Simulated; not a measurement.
# C4H12ClNSi: molecular dynamics (part 1 of 3)

C4H12ClNSi, computed with RHF/STO-3G.

It belongs to a series of runs on one base structure; here: dynamics from the start. Figures and captions count atoms from 1; the log counts them from 0 in places.

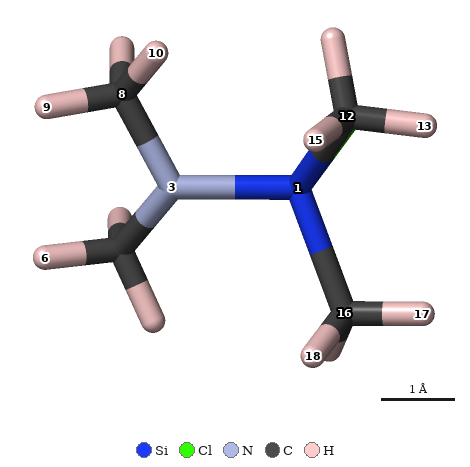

Fig. 1: The starting structure (stick view, seen at a tilt; atoms are numbered from 1 in the order of the input). Bond lengths as drawn: Cl–Si 2.11 Å, C–H 1.08 to 1.09 Å, C–N 1.48 Å, C–Si 1.86 Å and N–Si 1.73 Å.

## Input file
```yaml
crystal:
  periodic: [false, false, false]
  atoms:
    - { symbol: Si, position_ang: [0.027525, -0.031418, -0.182434] }
    - { symbol: Cl, position_ang: [0.271155, -0.154185, 1.909916] }
    - { symbol: "N", position_ang: [1.581127, 0.025891, -0.94598] }
    - { symbol: C, position_ang: [2.422062, -1.186862, -0.917101] }
    - { symbol: H, position_ang: [1.826633, -2.065277, -1.158957] }
    - { symbol: H, position_ang: [3.213103, -1.104652, -1.662547] }
    - { symbol: H, position_ang: [2.895559, -1.354755, 0.055209] }
    - { symbol: C, position_ang: [2.396385, 1.246388, -0.790237] }
    - { symbol: H, position_ang: [3.188855, 1.257925, -1.538611] }
    - { symbol: H, position_ang: [1.782707, 2.132481, -0.941594] }
    - { symbol: H, position_ang: [2.86651, 1.323046, 0.195115] }
    - { symbol: C, position_ang: [-0.926802, 1.5258, -0.51548] }
    - { symbol: H, position_ang: [-1.946578, 1.426101, -0.16782] }
    - { symbol: H, position_ang: [-0.491814, 2.381219, -0.017022] }
    - { symbol: H, position_ang: [-0.955215, 1.733055, -1.577693] }
    - { symbol: C, position_ang: [-0.902099, -1.553592, -0.697739] }
    - { symbol: H, position_ang: [-1.923146, -1.511975, -0.341871] }
    - { symbol: H, position_ang: [-0.927917, -1.634483, -1.777104] }
    - { symbol: H, position_ang: [-0.453151, -2.454909, -0.303251] }
basis:
  gaussian: { orbitals: STO-3G }
hamiltonian:
  xc: hf
md:
  timestep: 0.25
  n_steps: 166
  ensemble: nvt_langevin
  temperature: 300.0
  initial_velocities: maxwell_boltzmann
  seed: 917284
  friction: 0.005
```

Hardware: 1 thread of Arm Neoverse N1, 24 GiB of memory available, shared host.

Command:
```bash
dft run input.yaml --threads 1 --pin off --max-ram 2048MiB --backend cpu --events-out ev --progress --plain --runs-dir out
```

## The program's output
```
Engine: dft, aarch64-unknown-linux-gnu
Functional definition: HF
  exchange = exact_x
  correlation = 0
789 factors; integrals over basis functions are off by at most 1.2e-5 eV
mean field evaluation 1: about -25866.9282 eV, gradient 2.1e1 eV
mean field evaluation 2: about -25867.1794 eV, gradient 2.1e1 eV
mean field evaluation 4: about -25869.1013 eV, gradient 1.6e0 eV
mean field evaluation 8: about -25869.1118 eV, gradient 2.0e-2 eV
mean field -25869.11176658 eV, -950.6723227079 hartree, gradient 5.3e-5 eV, S^2 0.000000; 0 other end points of the search recorded, 0 dependent functions left out
the calculation of the forces begins
reference -25869.11176658 eV, -950.6723227079 hartree; 37, 37 occupied and 18, 18 virtual orbitals, 789 factors
md step     0: t =     0.00 fs  T =   284.2 K  F+E_penalty+E_count = -25869.11176658 eV  E_kin = 0.698004 eV  (28 SCF iters)
these checks for a lower state are left out or cut short: starts, cluster_reference, orbital_swaps, neighbouring_geometries, increment
789 factors; integrals over basis functions are off by at most 1.1e-5 eV
mean field evaluation 16: about -25869.1087 eV, gradient 9.4e-6 eV
mean field -25869.10872599 eV, -950.6722109684 hartree, gradient 9.4e-6 eV, S^2 0.000000; 0 other end points of the search recorded, 0 dependent functions left out
the calculation of the forces begins
reference -25869.10872599 eV, -950.6722109684 hartree; 37, 37 occupied and 18, 18 virtual orbitals, 789 factors
md step     1: t =     0.25 fs  T =   282.1 K  F+E_penalty+E_count = -25869.10872599 eV  E_kin = 0.692718 eV  (24 SCF iters)
[... from here on the SCF iterations and repeated set-up lines of each step are left out, up to the last step ...]
md step     2: t =     0.50 fs  T =   278.8 K  F+E_penalty+E_count = -25869.09982499 eV  E_kin = 0.684637 eV  (24 SCF iters)
md step     3: t =     0.75 fs  T =   277.6 K  F+E_penalty+E_count = -25869.08557307 eV  E_kin = 0.681768 eV  (24 SCF iters)
md step     4: t =     1.00 fs  T =   270.7 K  F+E_penalty+E_count = -25869.06658577 eV  E_kin = 0.664919 eV  (24 SCF iters)
md step     5: t =     1.25 fs  T =   257.7 K  F+E_penalty+E_count = -25869.04366239 eV  E_kin = 0.632889 eV  (24 SCF iters)
md step     6: t =     1.50 fs  T =   242.1 K  F+E_penalty+E_count = -25869.01796446 eV  E_kin = 0.594691 eV  (24 SCF iters)
md step     7: t =     1.75 fs  T =   231.6 K  F+E_penalty+E_count = -25868.99033253 eV  E_kin = 0.568881 eV  (24 SCF iters)
md step     8: t =     2.00 fs  T =   224.2 K  F+E_penalty+E_count = -25868.96150359 eV  E_kin = 0.550594 eV  (24 SCF iters)
md step     9: t =     2.25 fs  T =   218.0 K  F+E_penalty+E_count = -25868.93220332 eV  E_kin = 0.535477 eV  (24 SCF iters)
md step    10: t =     2.50 fs  T =   209.0 K  F+E_penalty+E_count = -25868.90335251 eV  E_kin = 0.513229 eV  (24 SCF iters)
md step    11: t =     2.75 fs  T =   198.2 K  F+E_penalty+E_count = -25868.87658546 eV  E_kin = 0.486876 eV  (24 SCF iters)
md step    12: t =     3.00 fs  T =   190.4 K  F+E_penalty+E_count = -25868.85221917 eV  E_kin = 0.467493 eV  (24 SCF iters)
md step    13: t =     3.25 fs  T =   185.1 K  F+E_penalty+E_count = -25868.83026390 eV  E_kin = 0.454565 eV  (24 SCF iters)
md step    14: t =     3.50 fs  T =   176.6 K  F+E_penalty+E_count = -25868.81082448 eV  E_kin = 0.433617 eV  (24 SCF iters)
md step    15: t =     3.75 fs  T =   171.4 K  F+E_penalty+E_count = -25868.79348677 eV  E_kin = 0.421061 eV  (24 SCF iters)
md step    16: t =     4.00 fs  T =   164.4 K  F+E_penalty+E_count = -25868.77839766 eV  E_kin = 0.403844 eV  (24 SCF iters)
md step    17: t =     4.25 fs  T =   158.1 K  F+E_penalty+E_count = -25868.76579280 eV  E_kin = 0.388244 eV  (24 SCF iters)
md step    18: t =     4.50 fs  T =   157.3 K  F+E_penalty+E_count = -25868.75558305 eV  E_kin = 0.386260 eV  (24 SCF iters)
md step    19: t =     4.75 fs  T =   154.9 K  F+E_penalty+E_count = -25868.74719192 eV  E_kin = 0.380520 eV  (24 SCF iters)
md step    20: t =     5.00 fs  T =   147.1 K  F+E_penalty+E_count = -25868.73975148 eV  E_kin = 0.361314 eV  (24 SCF iters)
md step    21: t =     5.25 fs  T =   147.5 K  F+E_penalty+E_count = -25868.73264474 eV  E_kin = 0.362262 eV  (24 SCF iters)
md step    22: t =     5.50 fs  T =   149.6 K  F+E_penalty+E_count = -25868.72621074 eV  E_kin = 0.367475 eV  (24 SCF iters)
md step    23: t =     5.75 fs  T =   150.6 K  F+E_penalty+E_count = -25868.72136195 eV  E_kin = 0.369833 eV  (46 SCF iters)
md step    24: t =     6.00 fs  T =   149.2 K  F+E_penalty+E_count = -25868.71850613 eV  E_kin = 0.366483 eV  (24 SCF iters)
md step    25: t =     6.25 fs  T =   145.8 K  F+E_penalty+E_count = -25868.71754041 eV  E_kin = 0.358124 eV  (24 SCF iters)
md step    26: t =     6.50 fs  T =   150.7 K  F+E_penalty+E_count = -25868.71846001 eV  E_kin = 0.370090 eV  (24 SCF iters)
md step    27: t =     6.75 fs  T =   151.7 K  F+E_penalty+E_count = -25868.72146758 eV  E_kin = 0.372490 eV  (24 SCF iters)
md step    28: t =     7.00 fs  T =   154.1 K  F+E_penalty+E_count = -25868.72724657 eV  E_kin = 0.378571 eV  (24 SCF iters)
md step    29: t =     7.25 fs  T =   166.4 K  F+E_penalty+E_count = -25868.73623814 eV  E_kin = 0.408746 eV  (24 SCF iters)
md step    30: t =     7.50 fs  T =   172.6 K  F+E_penalty+E_count = -25868.74870102 eV  E_kin = 0.423992 eV  (24 SCF iters)
md step    31: t =     7.75 fs  T =   180.2 K  F+E_penalty+E_count = -25868.76377156 eV  E_kin = 0.442460 eV  (24 SCF iters)
md step    32: t =     8.00 fs  T =   188.4 K  F+E_penalty+E_count = -25868.78058704 eV  E_kin = 0.462816 eV  (24 SCF iters)
md step    33: t =     8.25 fs  T =   193.9 K  F+E_penalty+E_count = -25868.79854336 eV  E_kin = 0.476232 eV  (24 SCF iters)
md step    34: t =     8.50 fs  T =   202.2 K  F+E_penalty+E_count = -25868.81645507 eV  E_kin = 0.496709 eV  (24 SCF iters)
md step    35: t =     8.75 fs  T =   209.7 K  F+E_penalty+E_count = -25868.83324225 eV  E_kin = 0.514970 eV  (24 SCF iters)
md step    36: t =     9.00 fs  T =   219.5 K  F+E_penalty+E_count = -25868.84742890 eV  E_kin = 0.539013 eV  (24 SCF iters)
md step    37: t =     9.25 fs  T =   223.1 K  F+E_penalty+E_count = -25868.85814965 eV  E_kin = 0.547907 eV  (24 SCF iters)
md step    38: t =     9.50 fs  T =   228.1 K  F+E_penalty+E_count = -25868.86492230 eV  E_kin = 0.560289 eV  (24 SCF iters)
md step    39: t =     9.75 fs  T =   225.8 K  F+E_penalty+E_count = -25868.86724447 eV  E_kin = 0.554449 eV  (24 SCF iters)
md step    40: t =    10.00 fs  T =   227.1 K  F+E_penalty+E_count = -25868.86526602 eV  E_kin = 0.557758 eV  (24 SCF iters)
md step    41: t =    10.25 fs  T =   221.7 K  F+E_penalty+E_count = -25868.85920576 eV  E_kin = 0.544571 eV  (24 SCF iters)
md step    42: t =    10.50 fs  T =   221.0 K  F+E_penalty+E_count = -25868.84926104 eV  E_kin = 0.542710 eV  (24 SCF iters)
md step    43: t =    10.75 fs  T =   216.6 K  F+E_penalty+E_count = -25868.83589530 eV  E_kin = 0.531936 eV  (24 SCF iters)
md step    44: t =    11.00 fs  T =   208.7 K  F+E_penalty+E_count = -25868.82002953 eV  E_kin = 0.512434 eV  (24 SCF iters)
md step    45: t =    11.25 fs  T =   202.3 K  F+E_penalty+E_count = -25868.80339884 eV  E_kin = 0.496948 eV  (24 SCF iters)
md step    46: t =    11.50 fs  T =   197.4 K  F+E_penalty+E_count = -25868.78714674 eV  E_kin = 0.484720 eV  (24 SCF iters)
md step    47: t =    11.75 fs  T =   187.3 K  F+E_penalty+E_count = -25868.77239575 eV  E_kin = 0.460106 eV  (24 SCF iters)
md step    48: t =    12.00 fs  T =   181.0 K  F+E_penalty+E_count = -25868.76028797 eV  E_kin = 0.444443 eV  (24 SCF iters)
md step    49: t =    12.25 fs  T =   178.9 K  F+E_penalty+E_count = -25868.75092009 eV  E_kin = 0.439407 eV  (24 SCF iters)
md step    50: t =    12.50 fs  T =   172.6 K  F+E_penalty+E_count = -25868.74470712 eV  E_kin = 0.423895 eV  (25 SCF iters)
md step    51: t =    12.75 fs  T =   167.9 K  F+E_penalty+E_count = -25868.74135902 eV  E_kin = 0.412289 eV  (25 SCF iters)
md step    52: t =    13.00 fs  T =   168.6 K  F+E_penalty+E_count = -25868.73984155 eV  E_kin = 0.414119 eV  (25 SCF iters)
md step    53: t =    13.25 fs  T =   171.9 K  F+E_penalty+E_count = -25868.74013468 eV  E_kin = 0.422202 eV  (25 SCF iters)
md step    54: t =    13.50 fs  T =   170.7 K  F+E_penalty+E_count = -25868.74207190 eV  E_kin = 0.419329 eV  (25 SCF iters)
md step    55: t =    13.75 fs  T =   172.3 K  F+E_penalty+E_count = -25868.74555442 eV  E_kin = 0.423116 eV  (25 SCF iters)
md step    56: t =    14.00 fs  T =   176.2 K  F+E_penalty+E_count = -25868.74950878 eV  E_kin = 0.432723 eV  (25 SCF iters)
md step    57: t =    14.25 fs  T =   171.9 K  F+E_penalty+E_count = -25868.75305417 eV  E_kin = 0.422288 eV  (25 SCF iters)
md step    58: t =    14.50 fs  T =   177.4 K  F+E_penalty+E_count = -25868.75643736 eV  E_kin = 0.435602 eV  (24 SCF iters)
md step    59: t =    14.75 fs  T =   181.0 K  F+E_penalty+E_count = -25868.75931578 eV  E_kin = 0.444619 eV  (24 SCF iters)
md step    60: t =    15.00 fs  T =   181.8 K  F+E_penalty+E_count = -25868.76162966 eV  E_kin = 0.446607 eV  (24 SCF iters)
md step    61: t =    15.25 fs  T =   182.8 K  F+E_penalty+E_count = -25868.76391920 eV  E_kin = 0.448883 eV  (46 SCF iters)
md step    62: t =    15.50 fs  T =   181.9 K  F+E_penalty+E_count = -25868.76649948 eV  E_kin = 0.446724 eV  (24 SCF iters)
md step    63: t =    15.75 fs  T =   186.8 K  F+E_penalty+E_count = -25868.77018888 eV  E_kin = 0.458672 eV  (24 SCF iters)
md step    64: t =    16.00 fs  T =   188.3 K  F+E_penalty+E_count = -25868.77593014 eV  E_kin = 0.462455 eV  (24 SCF iters)
md step    65: t =    16.25 fs  T =   187.7 K  F+E_penalty+E_count = -25868.78443161 eV  E_kin = 0.460983 eV  (24 SCF iters)
md step    66: t =    16.50 fs  T =   192.7 K  F+E_penalty+E_count = -25868.79612166 eV  E_kin = 0.473223 eV  (24 SCF iters)
md step    67: t =    16.75 fs  T =   200.3 K  F+E_penalty+E_count = -25868.81099504 eV  E_kin = 0.492027 eV  (24 SCF iters)
md step    68: t =    17.00 fs  T =   204.0 K  F+E_penalty+E_count = -25868.82792088 eV  E_kin = 0.500941 eV  (24 SCF iters)
md step    69: t =    17.25 fs  T =   208.8 K  F+E_penalty+E_count = -25868.84582892 eV  E_kin = 0.512895 eV  (24 SCF iters)
md step    70: t =    17.50 fs  T =   218.8 K  F+E_penalty+E_count = -25868.86476510 eV  E_kin = 0.537423 eV  (24 SCF iters)
md step    71: t =    17.75 fs  T =   228.4 K  F+E_penalty+E_count = -25868.88371336 eV  E_kin = 0.561026 eV  (24 SCF iters)
md step    72: t =    18.00 fs  T =   233.5 K  F+E_penalty+E_count = -25868.90024153 eV  E_kin = 0.573558 eV  (25 SCF iters)
md step    73: t =    18.25 fs  T =   237.4 K  F+E_penalty+E_count = -25868.91286751 eV  E_kin = 0.583116 eV  (25 SCF iters)
md step    74: t =    18.50 fs  T =   241.8 K  F+E_penalty+E_count = -25868.92076731 eV  E_kin = 0.593788 eV  (25 SCF iters)
md step    75: t =    18.75 fs  T =   243.4 K  F+E_penalty+E_count = -25868.92288534 eV  E_kin = 0.597861 eV  (25 SCF iters)
md step    76: t =    19.00 fs  T =   235.3 K  F+E_penalty+E_count = -25868.91874331 eV  E_kin = 0.577842 eV  (25 SCF iters)
md step    77: t =    19.25 fs  T =   234.2 K  F+E_penalty+E_count = -25868.90843166 eV  E_kin = 0.575169 eV  (25 SCF iters)
md step    78: t =    19.50 fs  T =   226.0 K  F+E_penalty+E_count = -25868.89248810 eV  E_kin = 0.555074 eV  (24 SCF iters)
md step    79: t =    19.75 fs  T =   215.4 K  F+E_penalty+E_count = -25868.87185029 eV  E_kin = 0.528911 eV  (24 SCF iters)
md step    80: t =    20.00 fs  T =   207.5 K  F+E_penalty+E_count = -25868.84771392 eV  E_kin = 0.509615 eV  (24 SCF iters)
md step    81: t =    20.25 fs  T =   195.5 K  F+E_penalty+E_count = -25868.82099056 eV  E_kin = 0.480146 eV  (24 SCF iters)
md step    82: t =    20.50 fs  T =   184.3 K  F+E_penalty+E_count = -25868.79279625 eV  E_kin = 0.452609 eV  (24 SCF iters)
md step    83: t =    20.75 fs  T =   174.2 K  F+E_penalty+E_count = -25868.76492315 eV  E_kin = 0.427918 eV  (24 SCF iters)
md step    84: t =    21.00 fs  T =   169.4 K  F+E_penalty+E_count = -25868.73838650 eV  E_kin = 0.416104 eV  (24 SCF iters)
md step    85: t =    21.25 fs  T =   158.6 K  F+E_penalty+E_count = -25868.71384416 eV  E_kin = 0.389458 eV  (24 SCF iters)
md step    86: t =    21.50 fs  T =   148.8 K  F+E_penalty+E_count = -25868.69240460 eV  E_kin = 0.365507 eV  (24 SCF iters)
md step    87: t =    21.75 fs  T =   143.2 K  F+E_penalty+E_count = -25868.67421088 eV  E_kin = 0.351766 eV  (24 SCF iters)
md step    88: t =    22.00 fs  T =   139.1 K  F+E_penalty+E_count = -25868.65930869 eV  E_kin = 0.341540 eV  (24 SCF iters)
md step    89: t =    22.25 fs  T =   135.5 K  F+E_penalty+E_count = -25868.64830567 eV  E_kin = 0.332724 eV  (24 SCF iters)
md step    90: t =    22.50 fs  T =   128.7 K  F+E_penalty+E_count = -25868.64002549 eV  E_kin = 0.316129 eV  (24 SCF iters)
md step    91: t =    22.75 fs  T =   121.9 K  F+E_penalty+E_count = -25868.63353747 eV  E_kin = 0.299334 eV  (24 SCF iters)
md step    92: t =    23.00 fs  T =   121.6 K  F+E_penalty+E_count = -25868.62885135 eV  E_kin = 0.298547 eV  (24 SCF iters)
md step    93: t =    23.25 fs  T =   122.6 K  F+E_penalty+E_count = -25868.62502179 eV  E_kin = 0.301027 eV  (24 SCF iters)
md step    94: t =    23.50 fs  T =   118.8 K  F+E_penalty+E_count = -25868.62141497 eV  E_kin = 0.291851 eV  (24 SCF iters)
md step    95: t =    23.75 fs  T =   118.8 K  F+E_penalty+E_count = -25868.61769156 eV  E_kin = 0.291828 eV  (24 SCF iters)
md step    96: t =    24.00 fs  T =   118.9 K  F+E_penalty+E_count = -25868.61314067 eV  E_kin = 0.292002 eV  (24 SCF iters)
md step    97: t =    24.25 fs  T =   116.7 K  F+E_penalty+E_count = -25868.60847064 eV  E_kin = 0.286609 eV  (24 SCF iters)
md step    98: t =    24.50 fs  T =   115.6 K  F+E_penalty+E_count = -25868.60473684 eV  E_kin = 0.283915 eV  (24 SCF iters)
md step    99: t =    24.75 fs  T =   111.4 K  F+E_penalty+E_count = -25868.60221146 eV  E_kin = 0.273498 eV  (24 SCF iters)
md step   100: t =    25.00 fs  T =   112.8 K  F+E_penalty+E_count = -25868.60124754 eV  E_kin = 0.276986 eV  (46 SCF iters)
md step   101: t =    25.25 fs  T =   113.9 K  F+E_penalty+E_count = -25868.60283696 eV  E_kin = 0.279761 eV  (24 SCF iters)
md step   102: t =    25.50 fs  T =   115.6 K  F+E_penalty+E_count = -25868.60817936 eV  E_kin = 0.283852 eV  (24 SCF iters)
md step   103: t =    25.75 fs  T =   124.5 K  F+E_penalty+E_count = -25868.61869059 eV  E_kin = 0.305746 eV  (24 SCF iters)
```

Cost: the run behind this (19 atoms in its input) took 10 min of wall time on one thread of Arm Neoverse N1. The machine was shared, so the time is rough. The program was a development build.
